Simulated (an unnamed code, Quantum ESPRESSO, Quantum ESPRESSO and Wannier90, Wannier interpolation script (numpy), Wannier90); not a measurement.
**Berry curvature and Hall response of 1 ML V on Ir(111), fcc site, 1 substrate layers**

Wanted: a Wannier model of 1 ML V on Ir(111), fcc site, 1 substrate layers with spin–orbit coupling, checked against the run, and its Hall response.

Calculated with Quantum ESPRESSO and Wannier90; PBE, plane waves, spinors with spin–orbit coupling; Wannier interpolation.

## Step 1: The starting structure

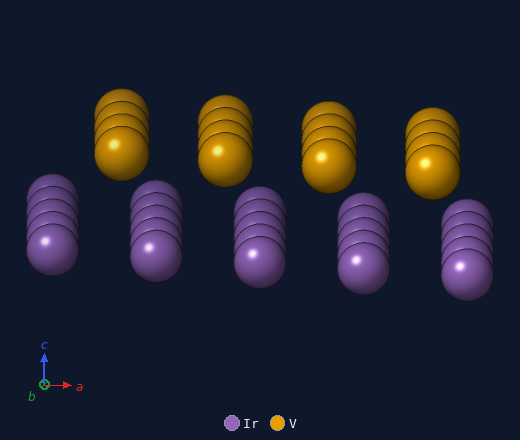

The cell as given, nearly edge on (iridium purple, vanadium orange). 4×4×1 cells are drawn. Some periodic images of atoms are drawn too.

The cell holds 2 atoms: 1 Ir and 1 V. Its edges and angles: a = 2.709 Å, b = 2.709 Å, c = 16.194 Å, α = 90.0°, β = 90.0°, γ = 120.0°. pseudomorphic film on the measured substrate lattice, hard-sphere layer spacings, unrelaxed, 14 A of vacuum. Vacuum lies along c.

 

## Step 2: The state with spin–orbit coupling

Anomalous and spin Hall currents need spin–orbit coupling here, so the states are spinors from the start. The run fixes the density and the energy scale for the windows of the Wannier step. With the coupling on, the direction of the moments lowers the symmetry and decides which components may be finite.

Starting order: parallel moments, majority spin along (0.00, 0.00, 1.00).

File scf.in:

```
&control
  calculation = 'scf', prefix = 'w', outdir = './tmp', pseudo_dir = './pseudo'
/
&system
  ibrav = 0, nat = 2, ntyp = 2
  ecutwfc = 71
  occupations = 'smearing', smearing = 'fd', degauss = 0.003675
  nbnd = 55
  noncolin = .true., lspinorb = .true.
  starting_magnetization(1) = 0.088, angle1(1) = 0.0000, angle2(1) = 0.0000
  starting_magnetization(2) = 0.173, angle1(2) = 0.0000, angle2(2) = 0.0000
/
&electrons
  conv_thr = 1e-09, mixing_beta = 0.7, mixing_mode = 'plain', electron_maxstep = 100
/
CELL_PARAMETERS angstrom
 2.70906800 0.00000000 0.00000000
 -1.35453400 2.34612100 0.00000000
 0.00000000 0.00000000 16.19412000
ATOMIC_SPECIES
 Ir 1.0 Ir.upf
 V 1.0 V.upf
ATOMIC_POSITIONS crystal
 Ir 0.00000000 0.00000000 0.43225600
 V 0.66666700 0.33333300 0.56774400
K_POINTS automatic
 12 12 1 0 0 0
```

Command:

```bash
$ OMP_NUM_THREADS=1 mpirun -n 2 pw.x -nk 2 -in scf.in > scf.out
```

The log of the run:

```text
[excerpt: banner, timings and solver notes left out]
Program PWSCF v.7.5 starts
     bravais-lattice index     =            0
     lattice parameter (alat)  =       5.1194  a.u.
     unit-cell volume          =     694.5832 (a.u.)^3
     number of atoms/cell      =            2
     number of atomic types    =            2
     number of electrons       =        30.00
     number of Kohn-Sham states=           55
     kinetic-energy cutoff     =      71.0000  Ry
     charge density cutoff     =     284.0000  Ry
     scf convergence threshold =      1.0E-09
     mixing beta               =       0.7000
     number of iterations used =            8  plain     mixing
     Exchange-correlation= PBE
                           (   1   4   3   4   0   0   0)
     Noncollinear calculation with spin-orbit
     celldm(1)=   5.119397  celldm(2)=   0.000000  celldm(3)=   0.000000
     celldm(4)=   0.000000  celldm(5)=   0.000000  celldm(6)=   0.000000
     crystal axes: (cart. coord. in units of alat)
               a(1) = (   1.000000   0.000000   0.000000 )
               a(2) = (  -0.500000   0.866025   0.000000 )
               a(3) = (   0.000000   0.000000   5.977746 )
     reciprocal axes: (cart. coord. in units 2 pi/alat)
               b(1) = (  1.000000  0.577350 -0.000000 )
               b(2) = (  0.000000  1.154701  0.000000 )
               b(3) = (  0.000000 -0.000000  0.167287 )
     PseudoPot. # 1 for Ir read from file:
     ./pseudo/Ir.upf
     Pseudo is Norm-conserving + core correction, Zval = 17.0
     Generated using ONCVPSP code by D. R. Hamann
     PseudoPot. # 2 for V  read from file:
     ./pseudo/V.upf
     Pseudo is Norm-conserving + core correction, Zval = 13.0
     Generated using ONCVPSP code by D. R. Hamann
     atomic species   valence    mass     pseudopotential
     Ir               17.00     1.00000     Ir( 1.00)
     V                13.00     1.00000     V ( 1.00)
      6 Sym. Ops. (no inversion) found
   Cartesian axes
     site n.     atom                  positions (alat units)
         1        Ir     tau(   1) = (   0.0000000   0.0000000   2.5839165  )
         2        V      tau(   2) = (   0.5000005   0.2886748   3.3938293  )
     number of k points=    31  Fermi-Dirac smearing, width (Ry)=  0.0037
                       cart. coord. in units 2pi/alat
        k(    1) = (   0.0000000   0.0000000   0.0000000), wk =   0.0069444
        k(    2) = (   0.0000000   0.0962251   0.0000000), wk =   0.0416667
[... cut ...]
     0.2065   0.3526   1.3372   1.5035   2.2420   2.3189   2.9816   3.0295
     3.6116   3.8155   3.9531   4.6417   6.1600   6.4951   7.0295   7.6800
     9.8189  10.2617  11.2700  11.4370  11.6786  11.9149  12.0964  12.2722
    12.8244  13.2693  13.6288  14.0621  14.2746  14.3359  14.5973
          k =-0.2500 0.5292 0.0000 (  7030 PWs)   bands (ev):
   -89.5860 -89.5402 -62.2167 -61.2920 -56.4696 -56.4590 -43.1731 -43.1237
   -42.8375 -42.8084 -36.5651 -36.3812 -35.8793 -35.3436 -35.1823 -34.9336
    -2.0811  -1.9979  -1.8485  -1.6415  -0.6969  -0.4501  -0.2624  -0.1955
     0.0138   0.2341   1.3723   1.6542   2.1960   2.6191   2.9441   3.3193
     3.6390   3.7784   3.8927   4.5882   7.5413   7.9587   8.7201   9.2658
     9.5983   9.8549  10.6155  11.2849  11.6350  12.1030  12.5310  13.0645
    13.5673  13.6248  13.8740  14.0395  14.1215  14.4503  14.6884
          k =-0.3333 0.5774 0.0000 (  7017 PWs)   bands (ev):
   -89.5845 -89.5387 -62.2133 -61.2885 -56.4738 -56.4631 -43.1784 -43.1258
   -42.8549 -42.8226 -36.5664 -36.3799 -35.9002 -35.3377 -35.1820 -34.9629
    -1.7588  -1.7103  -1.5218  -1.1341  -0.8970  -0.6192  -0.5366  -0.3032
    -0.1073  -0.0967   1.5115   1.5934   2.4888   2.5390   2.8620   3.3268
     3.4715   3.6665   3.8080   4.5323   8.3814   8.6636   9.4021   9.9897
    10.1178  10.4056  10.6048  10.7127  11.1598  11.8700  11.9243  12.5434
    13.2745  13.8157  14.3315  14.8021  14.9610  14.9985  15.5974
     the Fermi energy is     2.4288 ev
!    total energy              =    -378.21905198 Ry
     estimated scf accuracy    <          3.5E-10 Ry
     smearing contrib. (-TS)   =      -0.00146054 Ry
     internal energy E=F+TS    =    -378.21759145 Ry
     The total energy is F=E-TS. E is the sum of the following terms:
     one-electron contribution =   -1527.17750901 Ry
     hartree contribution      =     760.98919993 Ry
     xc contribution           =     -66.51868915 Ry
     ewald contribution        =     454.48940679 Ry
     total magnetization       =     0.00    -0.00     1.16 Bohr mag/cell
     absolute magnetization    =     1.35 Bohr mag/cell
     convergence has been achieved in  23 iterations
     XML data file, charge density, pseudopotentials, collected wavefunctions
     Called by init_run:
     Called by electrons:
     Called by c_bands:
     Called by *egterg:
     Called by h_psi:
                                        0.00s GPU  (    1818 calls)
     General routines
     Parallel routines
=------------------------------------------------------------------------------=
   JOB DONE.
=------------------------------------------------------------------------------=
=------------------------------------------------------------------------------=
   JOB DONE.
=------------------------------------------------------------------------------=
```

Wall time 8.4 min (2 MPI ranks of Arm Neoverse V2, shared host); 17 min of CPU time.

Read from the output:

| Quantity | Value |
| --- | --- |
| Fermi energy | 2.429 eV |
| magnetization | 0, 0, 1.16 μB |
| absolute magnetization | 1.35 μB |

Spin moment in the sphere by atom:

| atom | x (μB) | y (μB) | z (μB) | size |
| --- | --- | --- | --- | --- |
| Ir1 | 0.000 | 0.000 | -0.084 | 0.084 |
| V2 | 0.000 | 0.000 | 0.908 | 0.908 |

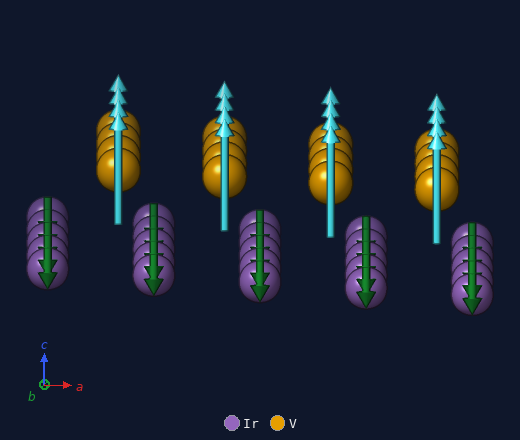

Spin moment in the sphere as arrows, the longest 0.908 μB. Each arrow also spans its atom, so small moments look longer than they are. The two directions have two colours. 4×4×1 cells are drawn. Some periodic images of atoms are drawn too.

The run ends ferromagnetic; some typed moments changed sign, turned or fell under 0.15 μB.

## Step 3: States along a path

A path that lies mostly off the mesh serves as the test of the interpolation.

File bands.in:

```
&control
  calculation = 'bands', prefix = 'w', outdir = './tmp', pseudo_dir = './pseudo', verbosity = 'low'
/
&system
  ibrav = 0, nat = 2, ntyp = 2
  ecutwfc = 71
  occupations = 'smearing', smearing = 'fd', degauss = 0.003675
  nbnd = 55
  noncolin = .true., lspinorb = .true.
  starting_magnetization(1) = 0.088, angle1(1) = 0.0000, angle2(1) = 0.0000
  starting_magnetization(2) = 0.173, angle1(2) = 0.0000, angle2(2) = 0.0000
/
&electrons
  conv_thr = 1e-09, mixing_beta = 0.7, mixing_mode = 'plain', electron_maxstep = 100, diago_full_acc = .true.
/
CELL_PARAMETERS angstrom
 2.70906800 0.00000000 0.00000000
 -1.35453400 2.34612100 0.00000000
 0.00000000 0.00000000 16.19412000
ATOMIC_SPECIES
 Ir 1.0 Ir.upf
 V 1.0 V.upf
ATOMIC_POSITIONS crystal
 Ir 0.00000000 0.00000000 0.43225600
 V 0.66666700 0.33333300 0.56774400
K_POINTS crystal_b
4
 0.00000000 0.00000000 0.00000000 10
 0.50000006 -0.00000008 0.00000000 10
 0.33333337 0.33333322 0.00000000 10
 0.00000000 0.00000000 0.00000000 10
```

Command:

```bash
$ OMP_NUM_THREADS=1 mpirun -n 2 pw.x -nk 2 -in bands.in > bands.out
```

The log of the run:

```text
[excerpt: banner, timings and solver notes left out]
[banner, memory and clock lines left out]
     bravais-lattice index     =            0
     lattice parameter (alat)  =       5.1194  a.u.
     unit-cell volume          =     694.5832 (a.u.)^3
     number of atoms/cell      =            2
     number of atomic types    =            2
     number of electrons       =        30.00
     number of Kohn-Sham states=           55
     kinetic-energy cutoff     =      71.0000  Ry
     charge density cutoff     =     284.0000  Ry
     Exchange-correlation= PBE
[...]
-89.6352 -89.5905 -62.3275 -61.4041 -56.3302 -56.3223 -42.7596 -42.7276
   -42.6357 -42.5796 -36.4210 -36.2353 -35.4832 -35.2102 -34.9879 -34.5392
    -5.7882  -5.7479  -2.9666  -2.5723  -0.9034  -0.8693   0.0164   0.1275
     0.1528   0.3533   1.3296   1.7568   1.9247   1.9520   2.2056   2.3436
     2.6059   2.7999   3.0192   3.0331   3.4500   3.5144   3.9480   4.0574
     4.8170   4.8768   6.6338   6.9117   7.0949   7.2503   8.7249   8.9099
     9.9177  10.1579  12.7060  12.9566  13.9257  14.2222  17.4620
     XML data file, pseudopotentials, collected wavefunctions
                                        0.00s GPU  (    1222 calls)
                                        0.00s GPU  (    1222 calls)
```

Wall time 4.6 min (2 MPI ranks); 9.2 min of CPU time.

## Step 4: States on the Wannier mesh

This interface needs every point of a uniform mesh, without symmetry, and many empty states for the outer window.

File nscf.in:

```
&control
  calculation = 'nscf', prefix = 'w', outdir = './tmp', pseudo_dir = './pseudo', verbosity = 'low'
/
&system
  ibrav = 0, nat = 2, ntyp = 2
  ecutwfc = 71
  occupations = 'smearing', smearing = 'fd', degauss = 0.003675
  nbnd = 176
  noncolin = .true., lspinorb = .true.
  starting_magnetization(1) = 0.088, angle1(1) = 0.0000, angle2(1) = 0.0000
  starting_magnetization(2) = 0.173, angle1(2) = 0.0000, angle2(2) = 0.0000
  nosym = .true., noinv = .true.
/
&electrons
  conv_thr = 1e-09, mixing_beta = 0.7, mixing_mode = 'plain', electron_maxstep = 100, diago_full_acc = .true.
/
CELL_PARAMETERS angstrom
 2.70906800 0.00000000 0.00000000
 -1.35453400 2.34612100 0.00000000
 0.00000000 0.00000000 16.19412000
ATOMIC_SPECIES
 Ir 1.0 Ir.upf
 V 1.0 V.upf
ATOMIC_POSITIONS crystal
 Ir 0.00000000 0.00000000 0.43225600
 V 0.66666700 0.33333300 0.56774400
K_POINTS crystal
36
 0.0000000000 0.0000000000 0.0000000000 0.02777778
 0.0000000000 0.1666666667 0.0000000000 0.02777778
 0.0000000000 0.3333333333 0.0000000000 0.02777778
 ... (the rest of the uniform mesh)
```

Command:

```bash
$ OMP_NUM_THREADS=1 mpirun -n 2 pw.x -nk 2 -in nscf.in > nscf.out
```

The log of the run:

```text
[excerpt: banner, timings and solver notes left out]
[banner, memory and clock lines left out]
     bravais-lattice index     =            0
     lattice parameter (alat)  =       5.1194  a.u.
     unit-cell volume          =     694.5832 (a.u.)^3
     number of atoms/cell      =            2
     number of atomic types    =            2
     number of electrons       =        30.00
     number of Kohn-Sham states=          176
     kinetic-energy cutoff     =      71.0000  Ry
     charge density cutoff     =     284.0000  Ry
[...]
37.8429  38.0864  38.4444  38.5293  38.6628  38.7580  38.9654  39.1780
    39.2471  39.4347  40.0332  40.3456  40.4130  40.5015  40.7180  40.7804
    41.2300  41.4732  41.7122  41.7836  41.9951  42.1695  42.4667  42.6611
    42.9475  43.3064  43.5049  43.7742  43.9825  44.3049  44.3764  44.5935
    44.8382  45.2042  45.2871  45.5327  45.6427  45.9798  46.2185  46.4995
     the Fermi energy is     2.5169 ev
     (compare with:     2.4288 eV, computed in scf)
     XML data file, pseudopotentials, collected wavefunctions
                                        0.00s GPU  (    1114 calls)
                                        0.00s GPU  (    1114 calls)
```

The job ended after 24 min (2 MPI ranks; 48 min of CPU time).

## Step 5: The interface to Wannier90

Overlaps between neighbouring points give spreads and the position operator; the spin matrices serve the spin current.

File pw2wan.in:

```
&inputpp
  outdir = './tmp', prefix = 'w', seedname = 'w'
  write_mmn = .true., write_amn = .true., write_spn = .true., spn_formatted = .true.
/
```

Command:

```bash
$ OMP_NUM_THREADS=1 mpirun -n 2 pw2wannier90.x -in pw2wan.in > pw2wannier90.out
```

The log of the run:

```text
[excerpt: banner, timings and solver notes left out]
[banner, memory and clock lines left out]
     Reading nscf_save data
     ./tmp/w.save/
     IMPORTANT: XC functional enforced from input :
     Exchange-correlation= PBE
                           (   1   4   3   4   0   0   0)
     Any further DFT definition will be discarded
     Please, verify this is what you really want
     Reading collected, re-writing distributed wavefunctions
      Spin CASE ( non-collinear )
  Wannier mode is: standalone
  -----------------
  *** Reading nnkp
  -----------------
[...]
0.000000    0.000000    2.583940  1  1  1    1.000000
[... cut ...]
  *** Compute  A projections
  Number of local k points =       36
  AMN calculated
  ---------------
  *** Compute  M
  ---------------
  Number of local k points =       36
  MMN calculated
  ------------------
  *** Compute  Spin
  ------------------
  Number of local k points =       36
  SPIN calculated
  *** Orbital terms are not computed
  *** SHC terms are not computed
  ----------------
  *** Write bands
  ----------------
  *** Plot info is not printed
  *** Parity info is not printed
  ------------
  *** Stop pp
  ------------
     Internal routines:
     Internal routines:
```

Wall time 2.1 min (2 MPI ranks).

## Step 6: Subspace and localisation

Wannier90 first disentangles the subspace, then fixes the gauge.

File w.win:

```
num_wann = 36
num_bands = 160
exclude_bands = 1-16
dis_win_max = 42.08
dis_froz_max = 5.43
dis_num_iter = 200
dis_conv_tol = 1e-7
dis_mix_ratio = 0.8
num_iter = 200
conv_tol = 1e-6
conv_window = 4
num_print_cycles = 50
guiding_centres = true
spinors = true
spn_formatted = true
write_u_matrices = true
begin projections
f=0.000000,0.000000,0.432256:s;p;d
f=0.666667,0.333333,0.567744:s;p;d
end projections
begin unit_cell_cart
ang
 2.70906800 0.00000000 0.00000000
 -1.35453400 2.34612100 0.00000000
 0.00000000 0.00000000 16.19412000
end unit_cell_cart
begin atoms_frac
Ir 0.00000000 0.00000000 0.43225600
V 0.66666700 0.33333300 0.56774400
end atoms_frac
mp_grid = 6 6 1
begin kpoints
 0.0000000000 0.0000000000 0.0000000000
 0.0000000000 0.1666666667 0.0000000000
 0.0000000000 0.3333333333 0.0000000000
 ... (the rest of the uniform mesh)
end kpoints
```

Command:

```bash
$ OMP_NUM_THREADS=1 mpirun -n 2 wannier90.x w > wannier90.out
```

The log of the run:

```text
[excerpt: banners, tables of k-points and intermediate centres left out]
                                    SYSTEM
                                    ------
                              Lattice Vectors (Ang)
                    a_1     2.709068   0.000000   0.000000
                    a_2    -1.354534   2.346121   0.000000
                    a_3     0.000000   0.000000  16.194120
                   Unit Cell Volume:     102.92661  (Ang^3)
                        Reciprocal-Space Vectors (Ang^-1)
                    b_1     2.319316   1.339058  -0.000000
                    b_2     0.000000   2.678116   0.000000
                    b_3     0.000000  -0.000000   0.387992
 *----------------------------------------------------------------------------*
 |   Site       Fractional Coordinate          Cartesian Coordinate (Ang)     |
 +----------------------------------------------------------------------------+
 | ir   1   0.00000   0.00000   0.43226   |    0.00000   0.00000   7.00001    |
 | v    1   0.66667   0.33333   0.56774   |    1.35454   0.78204   9.19411    |
 *----------------------------------------------------------------------------*
                                ------------
                                K-POINT GRID
[... cut ...]
  WF centre and spread   18  ( -0.135799, -0.107968,  7.010370 )     0.92205048
  WF centre and spread   19  (  2.044391,  1.947754, -6.871428 )     0.92980997
  WF centre and spread   20  (  2.037656,  1.951702, -6.866477 )     0.91871314
  WF centre and spread   21  (  1.354578,  0.782928, -5.735902 )     1.32408223
  WF centre and spread   22  (  1.354563,  0.782458, -5.622324 )     1.17892063
  WF centre and spread   23  (  0.664660,  1.947758, -6.871428 )     0.92980970
  WF centre and spread   24  (  0.671393,  1.951703, -6.866489 )     0.91865074
  WF centre and spread   25  (  1.354538, -1.549468, -6.871379 )     0.92992349
  WF centre and spread   26  (  1.354532, -1.557320, -6.866454 )     0.91888294
  WF centre and spread   27  (  1.354543,  0.783494, -7.084153 )     0.56223112
  WF centre and spread   28  (  1.354540,  0.782078, -7.063167 )     0.55550692
  WF centre and spread   29  (  1.354490,  0.793417, -6.971379 )     0.71773750
  WF centre and spread   30  (  1.354500,  0.794520, -6.975967 )     0.72995570
  WF centre and spread   31  (  1.354558,  0.768247, -6.971442 )     0.71764502
  WF centre and spread   32  (  1.354548,  0.768938, -6.975968 )     0.72994139
  WF centre and spread   33  (  1.354535,  0.785221, -7.006657 )     0.50078944
  WF centre and spread   34  (  1.354537,  0.785626, -7.005936 )     0.50076661
  WF centre and spread   35  (  1.354530,  0.778870, -7.006665 )     0.50077892
  WF centre and spread   36  (  1.354532,  0.778446, -7.005936 )     0.50075288
  Sum of centres and spreads ( 24.381339, 14.075943,  2.891762 )    33.57332633
         Spreads (Ang^2)       Omega I      =    28.628884454
        ================       Omega D      =     0.023741775
                               Omega OD     =     4.920697820
    Final Spread (Ang^2)       Omega Total  =    33.573324049
 Writing checkpoint file w.chk... done
 *---------------------------------------------------------------------------*
 |                               PLOTTING                                    |
 *---------------------------------------------------------------------------*
 *===========================================================================*
 *===========================================================================*
 All done: wannier90 exiting
```

Wannier90's subspace iteration was stopped at its cap, which is common practice; the check of the interpolation is the first test of the model.

Read from the output:

```
gauge-invariant spread : 28.63 Å²
diagonal spread        : 0.02374 Å²
off-diagonal spread    : 4.921 Å²
total spread           : 33.57 Å²
```

(Part 1 of 2 ends here.)

[Logs and program files are shortened in this print: banners, set-up blocks, solver, clock and traceback lines can be left out without a mark of their own.]

[Logs are printed without paths, hosts, clocks, repeated set-up lines and the standing remarks that a program may print on its own settings, such as how far it seeks lower states.]

[Hosts, paths, dates, database ids (printed as entryN), source tags and the programs' standing remarks are cut or masked in the printed files.]

[Where a cell is said to come from a database of computed structures, the database is the Materials Project.]

[Lattice constants of own cells that a recipe calls measured were typed without a cited source.]
